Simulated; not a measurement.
```xyz
6
charge 1, multiplicity 1
N    -1.2888   -1.2450   -0.1638
C    -0.4704   -0.4544   -0.0598
Ga    1.0557    1.0198    0.1342
H    -2.0110   -1.9428   -0.2556
H     1.6058    1.2450   -1.2801
H     1.1087    1.3773    1.6251
```

Describe the molecule in this file.

Formula CH3GaN(+). All atoms lie on one plane. Coordination: 1 N linear; 1 C linear; 1 Ga trigonal planar.

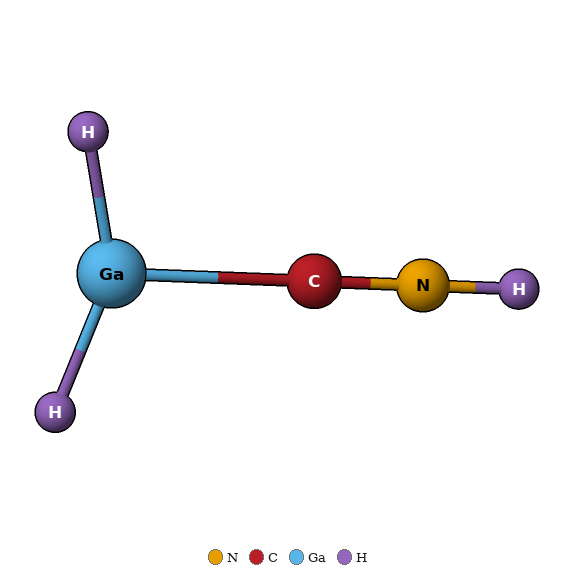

Simulated data, not a measurement (program: the program).

The PBE-D4/def2-TZVPP run behind this (6 atoms in its input) took 1.1 s (wall time) on 2 threads of Arm Neoverse V2. The host was shared, and the program was a development build.
